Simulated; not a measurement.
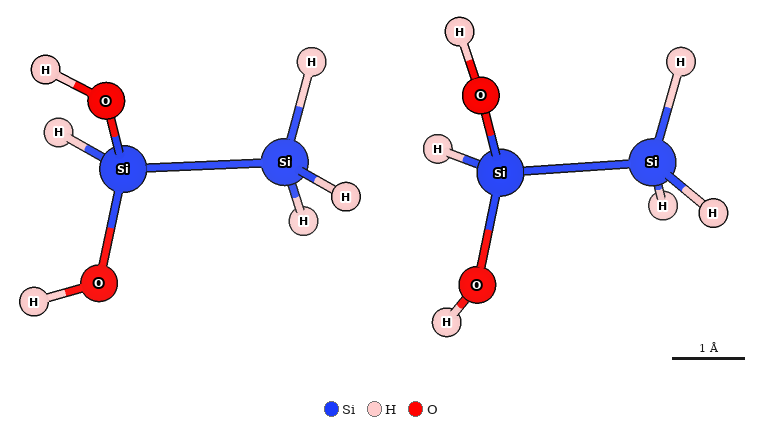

Two geometries of Si2H6O2, drawn at one scale. One is the start of a relaxation, the other its converged end. Style: ball-and-stick. Shown at a tilt.

Theory: RKS BHLYP/6-31G*. Set-up: no spin polarisation; force threshold 0.02 eV/Å; at most 40 steps.

### Which one is relaxed?

The left one is the relaxed one. The run prepares the start of a later molecular dynamics calculation, from a guessed geometry. After 11 accepted moves (12 points after the start) the energy has fallen by 46.0 kJ/mol. Largest force component: 2.3 eV/Å at the start, 0.0082 eV/Å at the end. The line search rejected the trial step at point 11 of the run, counted from 0. The forces were under the threshold at step 10 (counted from 0), but the run went on from there. The largest move after the best rigid fit is that of an H atom, 0.81 Å. By element the largest moves are H 0.81 Å, O 0.39 Å, Si 0.18 Å. Near-neighbour distances that change, for instance: Si–Si 2.220 → 2.324 Å, H–O 1.010 → 0.956 Å, O–Si 1.680 → 1.653 Å, H–Si 1.459 → 1.486 Å. Among the angles between lasting bonds that change: Si–O–H 109.5° → 118.7°, Si–O–H 109.5° → 118.0°, Si–Si–H 109.5° → 113.4°. Among other motions, groups turn about O–Si by about 75°, O–Si by about 55°. Cost: 52 s on 1 thread of Arm Neoverse V1, with other jobs on the host, peak memory 0.16 GiB.
